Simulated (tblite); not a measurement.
## Geometry relaxation of Ga11N11H14

- system: Ga11N11H14
- method: GFN2-xTB geometry optimisation, gas phase (tblite 0.8.0)

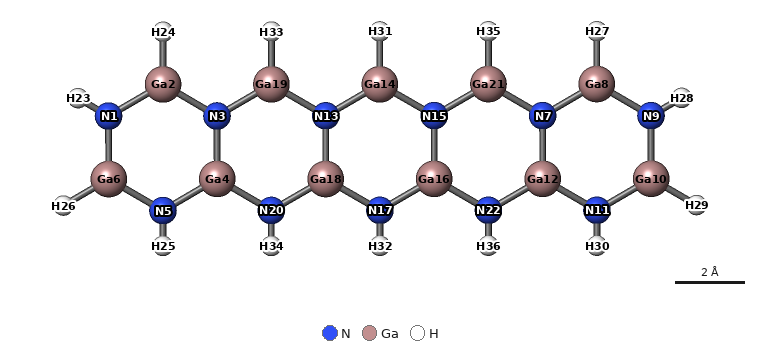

The input geometry (ball-and-stick view, seen on its broad side; atoms are numbered from 1 in the order of the input). Sticks mark near contacts.

## Input
```
{"job": {"kind": "relax", "xc": "GFN2-xTB", "basis": "xTB"}, "charge": 0, "multiplicity": 1}
N      8.015600     0.866500    -0.001600
Ga     6.405400     1.795900    -0.006900
N      4.811600     0.866000     0.001000
Ga     4.805700    -0.977300    -0.006200
N      6.407600    -1.907900     0.003400
Ga     8.007400    -0.982200    -0.002600
N     -4.806300     0.870000    -0.003300
Ga    -6.405200     1.796000     0.001500
N     -8.008000     0.866200    -0.000400
Ga    -8.013500    -0.982500     0.001600
N     -6.410700    -1.907900    -0.002100
Ga    -4.808900    -0.983700    -0.000000
N      1.598700     0.869000     0.005000
Ga     0.002200     1.792700    -0.002700
N     -1.604300     0.873400     0.000200
Ga    -1.604000    -0.981100     0.006300
N      0.000400    -1.904800     0.000900
Ga     1.601000    -0.985100    -0.001000
Ga     3.203700     1.795100     0.002500
N      3.207100    -1.905800     0.002700
Ga    -3.206600     1.797100     0.001500
N     -3.205200    -1.905200    -0.000200
H      8.914800     1.392900     0.006600
H      6.404400     3.339000    -0.001500
H      6.409100    -2.944100     0.000900
H      9.347000    -1.757600     0.002500
H     -6.407900     3.345600    -0.000700
H     -8.912000     1.388900     0.001200
H     -9.352500    -1.756300    -0.002000
H     -6.407500    -2.946300     0.003400
H      0.003600     3.343900    -0.001100
H     -0.001900    -2.945400     0.000200
H      3.203300     3.343400    -0.001900
H      3.206400    -2.948000     0.003700
H     -3.203100     3.345100    -0.003300
H     -3.203800    -2.944500    -0.002900
```

The first line tells a small driver script what to run in tblite; the rest is the geometry in Å.

Hardware: 2 CPU threads, shared host.

Launch command:
```bash
OMP_NUM_THREADS=2 python <driver script> task.json out
```

## What the program printed
```
step      E/eV     max force
  0   -1430.50617    0.977
  1   -1430.57650    0.274
  2   -1430.58929    0.249
  3   -1430.60529    0.187
  4   -1430.61200    0.197
  5   -1430.62211    0.180
  6   -1430.62594    0.109
  7   -1430.62876    0.114
  8   -1430.63094    0.113
  9   -1430.63251    0.069
 10   -1430.63313    0.040
 11   -1430.63338    0.032
 12   -1430.63355    0.028
 13   -1430.63373    0.034
 14   -1430.63391    0.035
 15   -1430.63407    0.024
 16   -1430.63418    0.018
```

## Trajectory as extended XYZ (Å, eV, eV/Å), 3 of the 17 frames kept, from step=0 to step=16
```
36
Properties=species:S:1:pos:R:3:forces:R:3 step=0 energy=-1430.50617
N     8.0156    0.8665   -0.0016    0.3450   0.3950   0.0010
Ga    6.4054    1.7959   -0.0069    0.2690  -0.0800   0.0140
N     4.8116    0.8660    0.0010   -0.1120   0.1780  -0.0080
Ga    4.8057   -0.9773   -0.0062   -0.0650  -0.3470   0.0160
N     6.4076   -1.9079    0.0034    0.1720  -0.3870  -0.0080
Ga    8.0074   -0.9822   -0.0026    0.0350  -0.0980   0.0090
N    -4.8063    0.8700   -0.0033   -0.0090   0.0270   0.0050
Ga   -6.4052    1.7960    0.0015   -0.1720   0.0060  -0.0050
N    -8.0080    0.8662   -0.0004   -0.5010   0.3790   0.0040
Ga   -8.0135   -0.9825    0.0016    0.0270  -0.1130  -0.0050
N    -6.4107   -1.9079   -0.0021   -0.2110  -0.4770   0.0050
Ga   -4.8089   -0.9837    0.0000    0.1180  -0.1760  -0.0020
N     1.5987    0.8690    0.0050    0.0920   0.0970  -0.0050
Ga    0.0022    1.7927   -0.0027   -0.0740  -0.2570   0.0080
N    -1.6043    0.8734    0.0002    0.0260   0.0950   0.0030
Ga   -1.6040   -0.9811    0.0063    0.0530  -0.1750  -0.0130
N     0.0004   -1.9048    0.0009   -0.0500  -0.6770   0.0000
Ga    1.6010   -0.9851   -0.0010    0.0210  -0.1760   0.0080
Ga    3.2037    1.7951    0.0025    0.0180  -0.3510  -0.0050
N     3.2071   -1.9058    0.0027   -0.0530  -0.6910  -0.0040
Ga   -3.2066    1.7971    0.0015    0.0280  -0.2880  -0.0060
N    -3.2052   -1.9052   -0.0002    0.0030  -0.6220   0.0010
H     8.9148    1.3929    0.0066   -0.7440  -0.4660  -0.0100
H     6.4044    3.3390   -0.0015   -0.0320   0.1080  -0.0030
H     6.4091   -2.9441    0.0009   -0.0590   0.7380  -0.0010
H     9.3470   -1.7576    0.0025    0.0250  -0.0200  -0.0020
H    -6.4079    3.3456   -0.0007    0.0300   0.0390   0.0010
H    -8.9120    1.3889    0.0012    0.8060  -0.4770  -0.0010
H    -9.3525   -1.7563   -0.0020   -0.0350  -0.0220   0.0020
H    -6.4075   -2.9463    0.0034    0.0400   0.8060  -0.0040
H     0.0036    3.3439   -0.0011    0.0020   0.0550  -0.0020
H    -0.0019   -2.9454    0.0002    0.0020   0.9280   0.0010
H     3.2033    3.3434   -0.0019    0.0090   0.0970   0.0020
H     3.2064   -2.9480    0.0037   -0.0010   0.9770  -0.0040
H    -3.2031    3.3451   -0.0033   -0.0120   0.0950   0.0010
H    -3.2038   -2.9445   -0.0029    0.0080   0.8800   0.0040
36
Properties=species:S:1:pos:R:3:forces:R:3 step=8 energy=-1430.63094
N     7.9877    0.8497   -0.0025   -0.0400   0.0360   0.0010
Ga    6.4070    1.8019   -0.0029    0.0560  -0.0190   0.0030
N     4.8200    0.8595   -0.0017   -0.0710   0.0880  -0.0010
Ga    4.8068   -0.9874   -0.0014   -0.0140  -0.0390   0.0030
N     6.4247   -1.8783    0.0015    0.0120  -0.0020  -0.0010
Ga    8.0303   -0.9924   -0.0001   -0.0170  -0.0120   0.0010
N    -4.8198    0.8612   -0.0018    0.0590   0.0590   0.0010
Ga   -6.4078    1.8021    0.0001   -0.0360  -0.0060  -0.0010
N    -7.9860    0.8485    0.0005    0.0290   0.0290   0.0010
Ga   -8.0312   -0.9935    0.0003    0.0230  -0.0120  -0.0010
N    -6.4249   -1.8794   -0.0014   -0.0280  -0.0010   0.0000
Ga   -4.8081   -0.9876   -0.0006    0.0170  -0.0110   0.0000
N     1.6038    0.8564    0.0035    0.0220   0.0830  -0.0010
Ga    0.0014    1.7645   -0.0002   -0.0170  -0.0330   0.0020
N    -1.6039    0.8585    0.0012   -0.0070   0.0890   0.0010
Ga   -1.5997   -0.9874    0.0025   -0.0120  -0.0250  -0.0030
N    -0.0009   -1.8923    0.0010   -0.0100  -0.0020   0.0000
Ga    1.5979   -0.9894    0.0014    0.0330  -0.0330   0.0010
Ga    3.2108    1.7637    0.0008   -0.0120  -0.0360  -0.0020
N     3.2013   -1.8921    0.0014    0.0310   0.0170  -0.0010
Ga   -3.2115    1.7650   -0.0003    0.0240  -0.0180  -0.0010
N    -3.2020   -1.8901    0.0007   -0.0320   0.0150   0.0010
H     8.8701    1.3576    0.0050   -0.0140   0.0000  -0.0020
H     6.3987    3.3509   -0.0025   -0.0110   0.0160  -0.0010
H     6.4025   -2.8943    0.0004   -0.0050  -0.0110   0.0000
H     9.3624   -1.7661    0.0019    0.0670  -0.0320   0.0000
H    -6.4007    3.3517   -0.0003    0.0100   0.0090   0.0000
H    -8.8678    1.3570    0.0013    0.0030   0.0030   0.0000
H    -9.3656   -1.7635   -0.0016   -0.0630  -0.0330   0.0000
H    -6.4031   -2.8954    0.0032    0.0080  -0.0110   0.0000
H     0.0031    3.3243   -0.0017   -0.0010  -0.0300   0.0000
H    -0.0024   -2.9063    0.0005    0.0020  -0.0200   0.0000
H     3.2050    3.3266   -0.0012    0.0050  -0.0340   0.0010
H     3.2013   -2.9072    0.0029   -0.0030   0.0160  -0.0010
H    -3.2060    3.3293   -0.0028   -0.0050  -0.0460   0.0010
H    -3.1995   -2.9050   -0.0023   -0.0010   0.0060   0.0000
36
Properties=species:S:1:pos:R:3:forces:R:3 step=16 energy=-1430.63418
N     7.9833    0.8466   -0.0019   -0.0050   0.0050   0.0020
Ga    6.4079    1.8041   -0.0016   -0.0010  -0.0070   0.0000
N     4.8153    0.8682   -0.0023   -0.0060  -0.0010   0.0000
Ga    4.8115   -0.9827    0.0000    0.0050  -0.0050   0.0000
N     6.4290   -1.8794    0.0008    0.0020   0.0040   0.0000
Ga    8.0387   -0.9982    0.0006   -0.0030  -0.0070   0.0000
N    -4.8151    0.8687   -0.0014    0.0010  -0.0030   0.0000
Ga   -6.4078    1.8043   -0.0003   -0.0010  -0.0060   0.0000
N    -7.9829    0.8467    0.0008    0.0030   0.0010   0.0000
Ga   -8.0392   -0.9983   -0.0001    0.0030  -0.0060   0.0000
N    -6.4294   -1.8797   -0.0011   -0.0060   0.0040   0.0000
Ga   -4.8125   -0.9824   -0.0005   -0.0030   0.0000   0.0000
N     1.6024    0.8576    0.0031    0.0100   0.0100   0.0000
Ga    0.0009    1.7591    0.0006   -0.0030   0.0030   0.0000
N    -1.6023    0.8598    0.0015   -0.0070   0.0090   0.0000
Ga   -1.6011   -0.9874    0.0010   -0.0020  -0.0150   0.0000
N    -0.0008   -1.8920    0.0010   -0.0020  -0.0050   0.0000
Ga    1.6004   -0.9895    0.0020    0.0040  -0.0130   0.0000
Ga    3.2053    1.7621   -0.0002    0.0140  -0.0110   0.0000
N     3.2061   -1.8869    0.0009    0.0150   0.0060   0.0000
Ga   -3.2057    1.7633   -0.0009   -0.0120  -0.0070   0.0000
N    -3.2065   -1.8852    0.0013   -0.0140   0.0050   0.0000
H     8.8635    1.3579    0.0038    0.0020  -0.0010  -0.0010
H     6.3955    3.3547   -0.0028    0.0030  -0.0020   0.0000
H     6.3994   -2.8955    0.0003    0.0000   0.0030   0.0000
H     9.3784   -1.7710    0.0018    0.0070   0.0040   0.0000
H    -6.3970    3.3548   -0.0002   -0.0020  -0.0010   0.0000
H    -8.8635    1.3574    0.0012   -0.0010   0.0010   0.0000
H    -9.3802   -1.7693   -0.0013   -0.0040   0.0040   0.0000
H    -6.3992   -2.8958    0.0029   -0.0010   0.0030  -0.0010
H     0.0024    3.3154   -0.0019   -0.0010   0.0050   0.0000
H    -0.0020   -2.9064    0.0007    0.0010  -0.0070   0.0000
H     3.2061    3.3199   -0.0009   -0.0070   0.0130   0.0000
H     3.2023   -2.9018    0.0027    0.0100   0.0040   0.0000
H    -3.2073    3.3215   -0.0025    0.0070   0.0100   0.0000
H    -3.2022   -2.9001   -0.0021   -0.0090   0.0030   0.0000
```

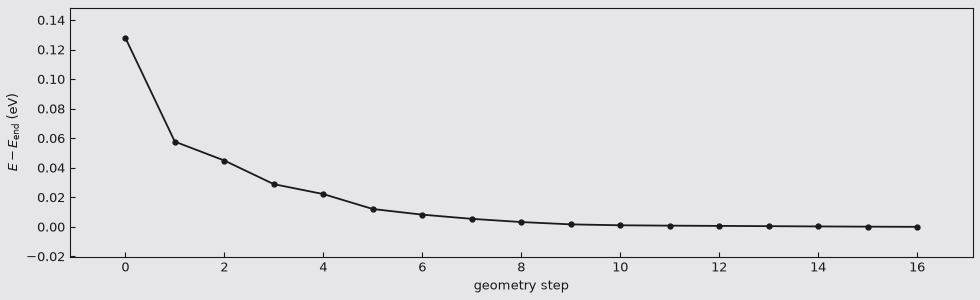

Progress of the relaxation, step by step (steps are counted from 0).

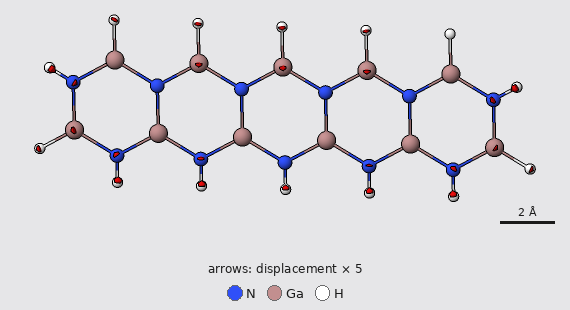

The starting structure with the displacements as red arrows, magnified 5 times (ball-and-stick view, seen at a tilt). The two geometries are laid on each other by the best rigid fit. The atom that moves furthest after the best rigid fit is H23 (0.062 Å). By element the largest moves are H 0.062 Å, N 0.038 Å, Ga 0.035 Å. Among the contacts that change: N17–H32 1.041 → 1.014 Å, N11–H30 1.038 → 1.017 Å, N1–Ga2 1.859 → 1.844 Å, Ga10–N11 1.851 → 1.835 Å. Among the angles that change: N1–Ga6–N5 120.3° → 117.0°, Ga2–N1–Ga6 119.7° → 123.0°, Ga12–N11–H30 119.8° → 117.3°. Over 16 geometry steps the energy falls by 0.128 eV. Largest force component: 0.98 eV/Å at the start, 0.015 eV/Å at the end. (Atoms are counted from 1 in the order of the input.)

## Key numbers

```tsv
quantity	value
outcome	converged
total energy	−1430.6342 eV
HOMO	−10.58 eV
LUMO	−8.02 eV
point group	C2v
dipole moment	0.88 D
wall time	3.7 s (CPU time 4.2 s)
peak memory	0.16 GiB
```

Hardware used: 2 threads of Intel Xeon Platinum 8175M. The machine was shared with other jobs.
